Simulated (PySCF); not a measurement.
## Electronic structure of C₅H₉B₂O (SMILES [BH]OBC(C)(C)C#C) (doublet) in real space

Input

```
{"job": {"kind": "epr", "basis": "pcH-1"}, "charge": 0, "multiplicity": 2}
B      2.922453    -1.252808    -0.353462
O      2.072618    -0.344548    -0.519397
B      1.092068     0.515246    -0.726773
C     -0.369725     0.240226    -0.063079
C     -1.348071    -0.249567    -1.150054
C     -0.938666     1.516188     0.581829
C     -0.270916    -0.790144     0.957286
C     -0.144678    -1.651348     1.779714
H      3.766594    -1.402109     0.431508
H      1.276904     1.441987    -1.429628
H     -1.436168     0.497968    -1.935602
H     -2.335029    -0.425262    -0.723038
H     -0.994774    -1.179063    -1.592298
H     -1.019698     2.306803    -0.160819
H     -0.289681     1.861078     1.383823
H     -1.927216     1.325580     0.997966
H     -0.063010    -2.398196     2.512114
```

Launched as:

```sh
OMP_NUM_THREADS=1 python probes_run.py task.json out
```

Geometry: GFN2-xTB.

These are results of UKS B3LYP, pcH-1 on B C H O, non-relativistic, mean-field spin-orbit, GIAO in PySCF, not measurements.

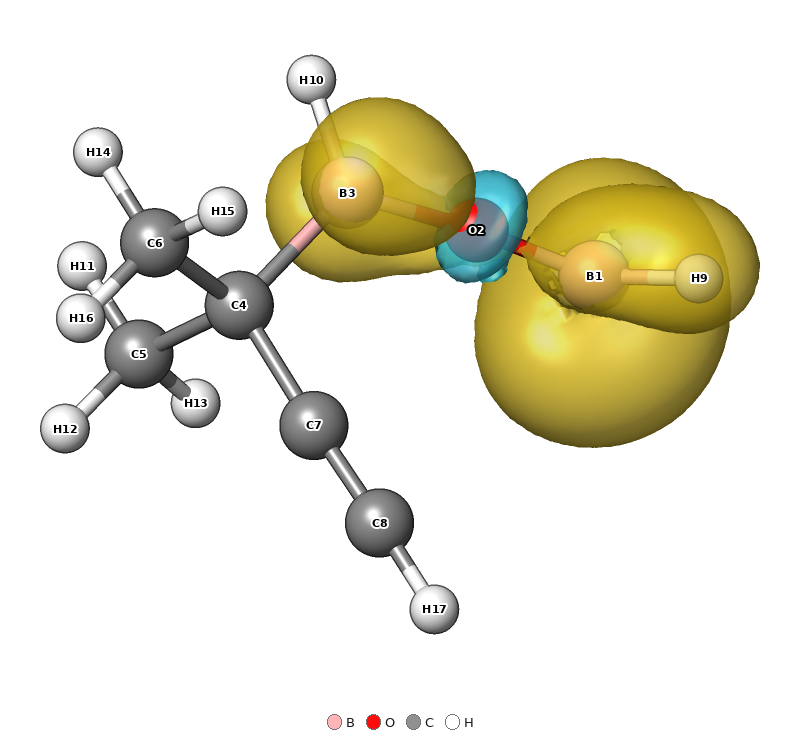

Figure 1. Isosurfaces of the spin density (α minus β) at +0.015 (yellow) and −0.015 e/Å³ (cyan), seen at a tilt.

Which atoms carry the spin?

Answer. The unpaired spin (1 electron) lies mostly on B1 (about 0.7), B3 (about 0.1) and H9 (about 0.1), in electrons by Hirshfeld's partition.

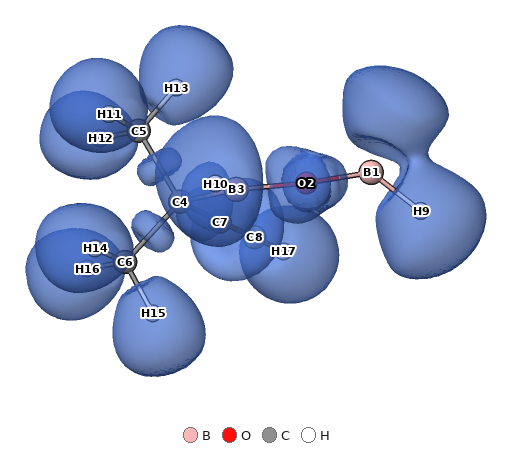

Figure 2. Isosurface of the ELF at 0.8 (blue), seen from one side. Core shells and regions of very low density are left out.

Describe the localisation domains.

Answer. The surface consists of one region between bonded B–C atoms (shared pairs), four regions between bonded C–C atoms (shared pairs), eight regions around hydrogen nuclei, one region on O in which the atom's valence shell and bonds are merged and one joined region spread over several atoms (B, H), in which their bonds and any lone pairs are merged. Along the contacts the grid gives the following. C–C (1.20 Å): the ELF peaks at about 0.85 between the atoms (a multiple bond). B–O (1.25 Å): the ELF peaks at about 0.90 between the atoms, as expected for a polar covalent bond.

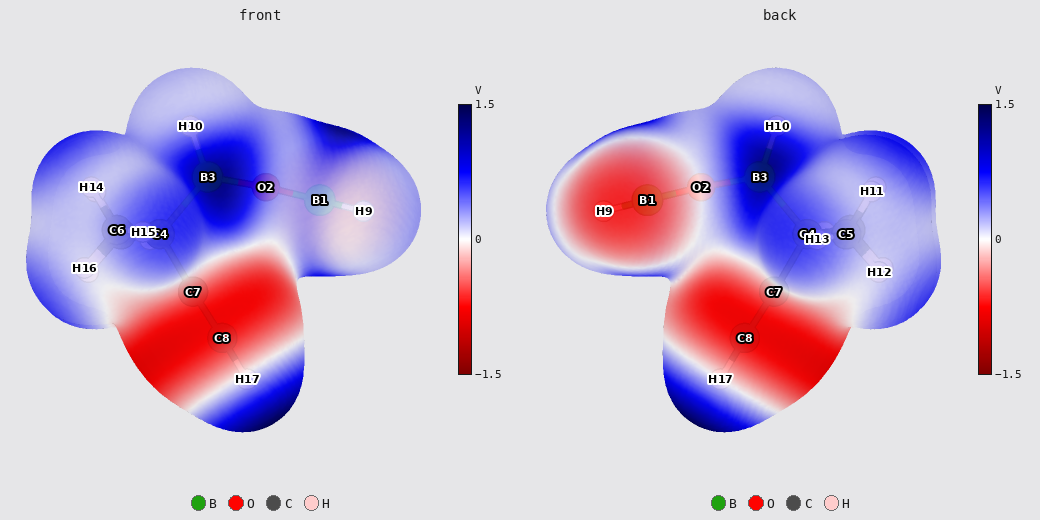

Figure 3. The electrostatic potential painted on the density surface at 0.002 e/bohr³, seen from the front and from behind; the colour scale runs from red (negative) to blue (positive).

Describe the electrostatic potential map.

Answer. The most negative region (about −0.8 V) lies over C7 and C8, the most positive (about +1.4 V) over H17.

Timing: the PySCF run behind this (17 atoms in its input) took 75 s on one thread of Arm Neoverse V1, with a peak memory of 0.97 GiB. The host was shared with other jobs, which can slow a run.
